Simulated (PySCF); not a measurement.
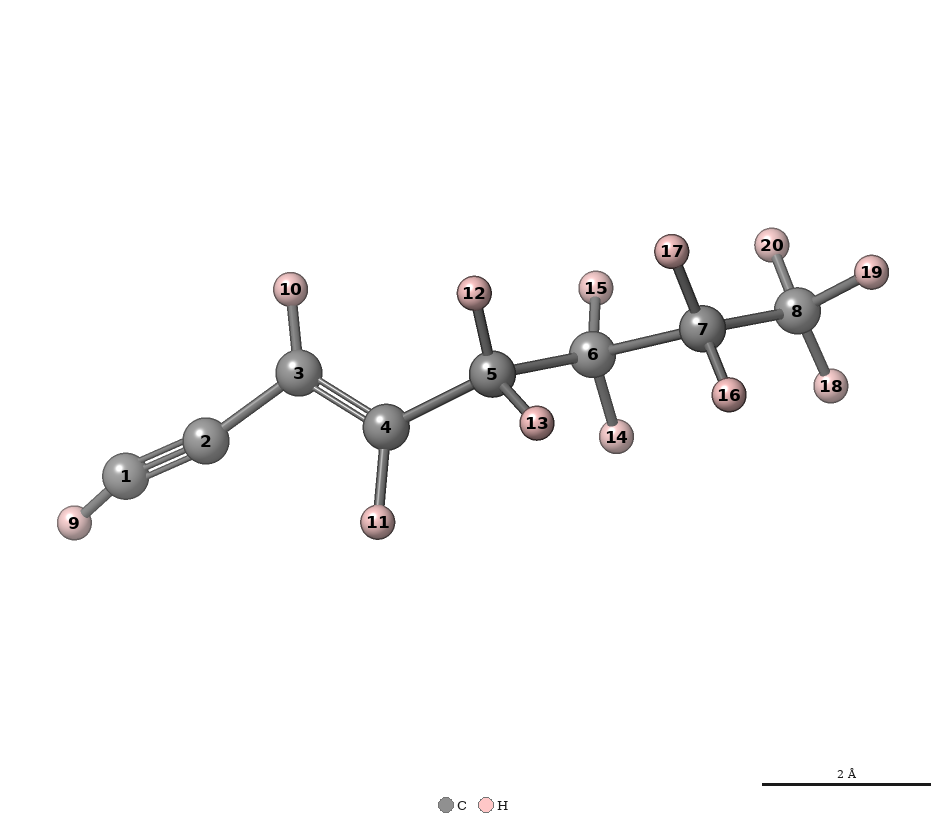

Orthographic view. Distant atoms are faded towards the background colour. Geometry: a frame of a GFN2-xTB molecular-dynamics simulation, not a minimum.

Write a MOL file (V2000) with the atoms in numerical order, bonds sorted by atom number with the orders drawn, and coordinates in the frame of the picture: x right, y up, z towards the viewer, origin at the mean position.

```
C8H12
                    3D

 20 19  0  0  0  0  0  0  0  0999 V2000
   -4.7200   -1.2600   -1.0600 C   0  0  0  0  0  0  0  0  0  0  0  0
   -3.7700   -0.8400   -0.5500 C   0  0  0  0  0  0  0  0  0  0  0  0
   -2.6600   -0.0300   -0.2100 C   0  0  0  0  0  0  0  0  0  0  0  0
   -1.6200   -0.6800    0.2800 C   0  0  0  0  0  0  0  0  0  0  0  0
   -0.3500   -0.0400    0.8000 C   0  0  0  0  0  0  0  0  0  0  0  0
    0.8400    0.1900   -0.1500 C   0  0  0  0  0  0  0  0  0  0  0  0
    2.1500    0.5000    0.6800 C   0  0  0  0  0  0  0  0  0  0  0  0
    3.2800    0.7100   -0.3100 C   0  0  0  0  0  0  0  0  0  0  0  0
   -5.3300   -1.8100   -1.5900 H   0  0  0  0  0  0  0  0  0  0  0  0
   -2.7600    0.9700   -0.3100 H   0  0  0  0  0  0  0  0  0  0  0  0
   -1.7200   -1.8100    0.4800 H   0  0  0  0  0  0  0  0  0  0  0  0
   -0.5700    0.9200    1.2400 H   0  0  0  0  0  0  0  0  0  0  0  0
    0.1800   -0.6300    1.4900 H   0  0  0  0  0  0  0  0  0  0  0  0
    1.1200   -0.7900   -0.8500 H   0  0  0  0  0  0  0  0  0  0  0  0
    0.8800    0.9800   -0.9000 H   0  0  0  0  0  0  0  0  0  0  0  0
    2.4600   -0.2900    1.3300 H   0  0  0  0  0  0  0  0  0  0  0  0
    1.7800    1.4200    1.2700 H   0  0  0  0  0  0  0  0  0  0  0  0
    3.6800   -0.1800   -0.9100 H   0  0  0  0  0  0  0  0  0  0  0  0
    4.1600    1.1700    0.2000 H   0  0  0  0  0  0  0  0  0  0  0  0
    2.9700    1.4900   -0.9300 H   0  0  0  0  0  0  0  0  0  0  0  0
  1  2  3  0
  1  9  1  0
  2  3  1  0
  3  4  2  0
  3 10  1  0
  4  5  1  0
  4 11  1  0
  5  6  1  0
  5 12  1  0
  5 13  1  0
  6  7  1  0
  6 14  1  0
  6 15  1  0
  7  8  1  0
  7 16  1  0
  7 17  1  0
  8 18  1  0
  8 19  1  0
  8 20  1  0
M  END
```

The PBE0/pcSseg-1 NMR shielding run behind this (20 atoms in its input) took 82 s of wall time on one thread (processor not recorded).
